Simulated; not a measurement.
# Calculations on TaH2SCl3F2

## 1. Relaxation

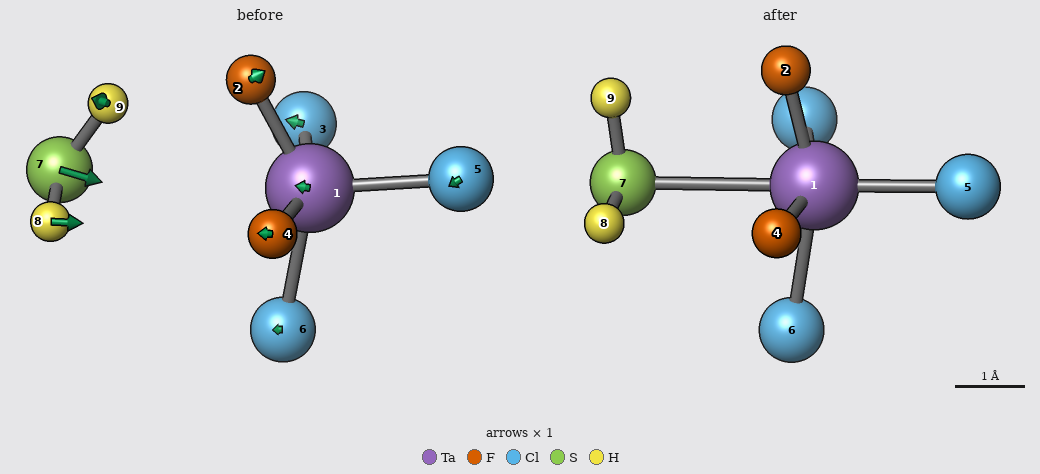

The structure of TaH₂SCl₃F₂ before (left) and after (right) a relaxation, at one scale. The green arrows give the displacements, at their true length.

A ball-and-stick model, seen at a tilt.

The run was meant to prepare an end point of a later path (reaction) calculation, from a guessed geometry; whether the relaxed structure still is that end point isn't judged here.

These are results of RKS PBE0-D4/def2-SVP, not measurements.

The input:
```yaml
crystal:
  periodic: [false, false, false]
  atoms:
    - { symbol: Ta, position_ang: [-0.280408, 0.190965, 0.187195] }
    - { symbol: F, position_ang: [1.614222, 0.182798, 0.417174] }
    - { symbol: Cl, position_ang: [-0.392737, 0.675104, 2.449621] }
    - { symbol: F, position_ang: [0.12464, -0.696651, -1.417608] }
    - { symbol: Cl, position_ang: [-0.952082, 2.168017, -0.655671] }
    - { symbol: Cl, position_ang: [-2.144053, -1.12676, 0.346838] }
    - { symbol: S, position_ang: [1.41603, -2.869398, 1.353825] }
    - { symbol: H, position_ang: [1.336641, -3.411541, 0.118441] }
    - { symbol: H, position_ang: [2.178946, -1.807732, 0.911484] }
basis:
  gaussian: { orbitals: def2-SVP }
hamiltonian:
  xc: pbe0
  dispersion: d4
relax:
  f_tol: 0.03
  max_steps: 50
```

Command:
```bash
dft run input.yaml --threads 4 --pin off --max-ram 5120MiB --backend cpu --events-out ev --progress --plain --runs-dir out
```

Summarise the run.

The energy falls by 42.2 kJ/mol in 9 accepted moves (10 points after the start). Largest force component: 0.89 eV/Å at the start, 0.017 eV/Å at the end. The line search rejected the trial step at point 5 of the run, counted from 0. S7 moves most after the best rigid fit: 0.67 Å. Largest moves by element: S 0.67 Å, H 0.50 Å, F 0.31 Å, Cl 0.30 Å, Ta 0.24 Å. Some distances before and after: Ta1–S7 3.688 → 2.822 Å, Ta1–Cl6 2.288 → 2.332 Å, S7–H9 1.380 → 1.354 Å, Ta1–Cl5 2.252 → 2.274 Å. New bonds form, among them: Ta1–S7 (3.69 → 2.82 Å). Among the angles between lasting bonds that change: F2–Ta1–Cl6 142.9° → 158.9°, F2–Ta1–Cl5 110.2° → 100.1°, Cl5–Ta1–Cl6 106.8° → 100.7°.

## 2. Relaxation

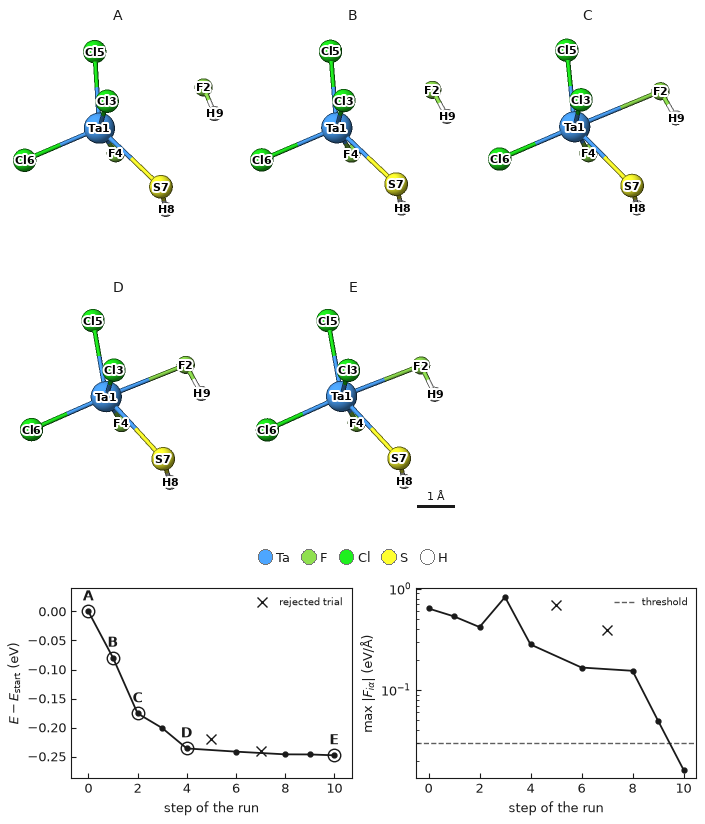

Frames of a relaxation of TaH$_{2}$SCl$_{3}$F$_{2}$, marked on the history of the run. The picture is a ball-and-stick view, seen face on.

The run was meant to prepare an end point of a later path (reaction) calculation, from a guessed geometry; whether the relaxed structure still is that end point isn't judged here.

Method: RKS PBE0-D4/def2-SVP.

Input file:
```yaml
crystal:
  periodic: [false, false, false]
  atoms:
    - { symbol: Ta, position_ang: [-0.557241, -0.529318, 0.383822] }
    - { symbol: F, position_ang: [2.44947, 0.285322, 0.178601] }
    - { symbol: Cl, position_ang: [-0.370808, 0.155207, 2.585493] }
    - { symbol: F, position_ang: [-0.09978, -1.245498, -1.29127] }
    - { symbol: Cl, position_ang: [-0.416735, 1.604879, -0.433749] }
    - { symbol: Cl, position_ang: [-2.716301, -1.19199, 0.410581] }
    - { symbol: S, position_ang: [0.923253, -2.340977, 1.202238] }
    - { symbol: H, position_ang: [1.045388, -2.959964, 0.00354] }
    - { symbol: H, position_ang: [2.643953, -0.47286, 0.672044] }
basis:
  gaussian: { orbitals: def2-SVP }
hamiltonian:
  xc: pbe0
  dispersion: d4
relax:
  f_tol: 0.03
  max_steps: 50
```

Launched with:
```bash
dft run input.yaml --threads 4 --pin off --max-ram 5120MiB --backend cpu --events-out ev --progress --plain --runs-dir out
```

> Describe the path.

F2 moves most after the best rigid fit: 0.52 Å. By element the largest moves are F 0.52 Å, H 0.47 Å, Ta 0.23 Å, Cl 0.22 Å, S 0.09 Å. Near-neighbour distances that change, for instance: Ta1–F2 3.122 → 2.377 Å, Ta1–H9 3.215 → 2.585 Å, F2–H9 0.925 → 0.961 Å, Ta1–Cl5 2.290 → 2.302 Å. New bonds form, among them: Ta1–F2 (3.12 → 2.38 Å). Among the angles between lasting bonds that change: Cl5–Ta1–S7 139.7° → 149.2°, Cl5–Ta1–Cl6 109.7° → 104.6°, Cl6–Ta1–S7 110.6° → 106.2°. Over 8 accepted moves (10 points after the start) the energy falls by 0.248 eV. The largest force component goes from 0.64 to 0.016 eV/Å. The line search rejected the trial steps at points 5, 7 of the run, counted from 0. From step 0 to 1: F2 moves most (0.20 Å), energy −0.080 eV. From step 1 to 2: F2 moves most (0.20 Å), energy −0.096 eV. From step 2 to 4: H9 moves most (0.16 Å), energy −0.060 eV. From step 4 to 10: H9 moves most (0.06 Å), energy −0.012 eV.

Limits of the set-up: the start holds two separate molecules, 2.6 Å apart at their closest, whose relative position is a soft coordinate.

## 3. Path

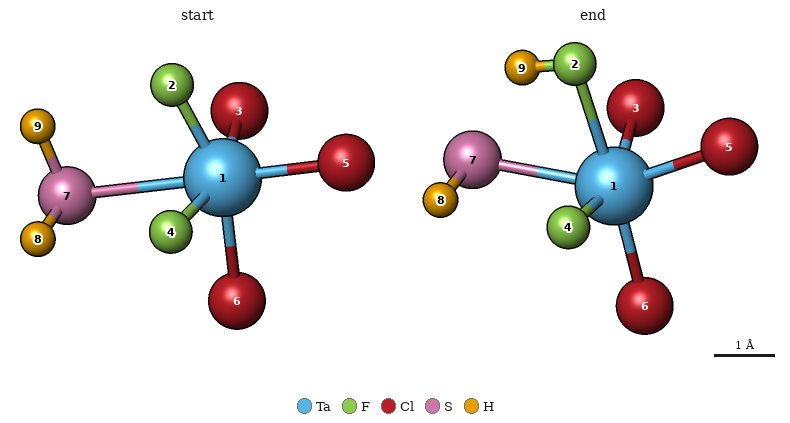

The two relaxed end points of a path for TaH$_{2}$SCl$_{3}$F$_{2}$. The picture is a ball-and-stick view, seen at a tilt.

Computed with RKS PBE0-D4/def2-SVP.

Run with 9 movable images; climbing image; force threshold 0.05 eV/Å; iteration limit 51.

Start:
```xyz
9

Ta   -0.1338    0.0083    0.2169
F     1.7038    0.4342    0.2519
Cl   -0.1945    0.4564    2.5039
F     0.2461   -0.8961   -1.3952
Cl   -0.9793    1.9492   -0.6139
Cl   -2.0733   -1.2757    0.3813
S     0.9689   -2.4019    1.1859
H     1.1091   -2.9922   -0.0237
H     2.2541   -1.9775    1.2041
```

End:
```xyz
9

Ta   -0.3365   -0.4277    0.3419
F     1.9754    0.1263    0.3568
Cl   -0.2775    0.1838    2.5775
F     0.1519   -1.1538   -1.3227
Cl   -0.3421    1.7328   -0.4530
Cl   -2.5024   -1.0735    0.2526
S     0.9292   -2.3741    1.2096
H     1.1022   -2.9819    0.0126
H     2.2010   -0.7270    0.7359
```

Predict the minimum-energy path and its barrier.

Answer. The energy climbs by 88.4 kJ/mol to image 9 and then falls by 11.9 kJ/mol, so the end point sits at +76.5 kJ/mol. A hydrogen atom shifts from one atom to another. Breaking: S7–H9 (1.35 → 1.65 at the top → 2.13 Å). Forming: F2–H9 (2.65 → 1.15 at the top → 0.96 Å). The band converged in 24 iterations. The largest component of the band force went from 6.2 to 0.039 eV/Å. The climbing image converged on the top of the path. Its vibrational analysis gives one imaginary mode (630i cm⁻¹), as a transition state must have.

Energies of the converged images:

| image | path (Å) | E (kJ/mol) |
| --- | --- | --- |
| 0 | 0.00 | 0.0 |
| 1 | 0.19 | 0.4 |
| 2 | 0.38 | 2.2 |
| 3 | 0.57 | 5.8 |
| 4 | 0.76 | 11.5 |
| 5 | 0.95 | 20.2 |
| 6 | 1.14 | 33.1 |
| 7 | 1.33 | 52.5 |
| 8 | 1.52 | 77.0 |
| 9 | 1.72 | 88.4 |
| 10 | 2.22 | 76.5 |

The geometry at the top of the path:

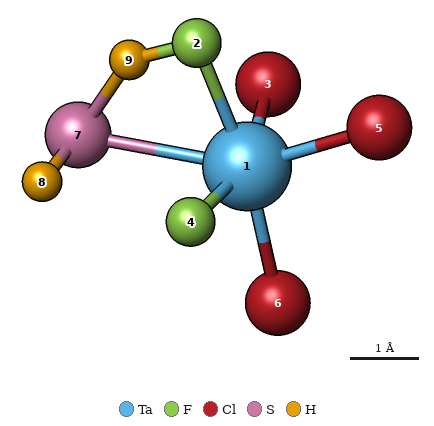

Wall-clock times: PBE0-D4/def2-SVP relaxation (2 runs, 9 atoms), 42 s each; PBE0-D4/def2-SVP vibrational analysis, 1.9 min; PBE0-D4/def2-SVP path search (9 atoms), 13 min. They ran on 4 threads of Arm Neoverse V2. The times give a sense of scale, and aren't a controlled comparison. The hosts were shared, and the program was a development build.
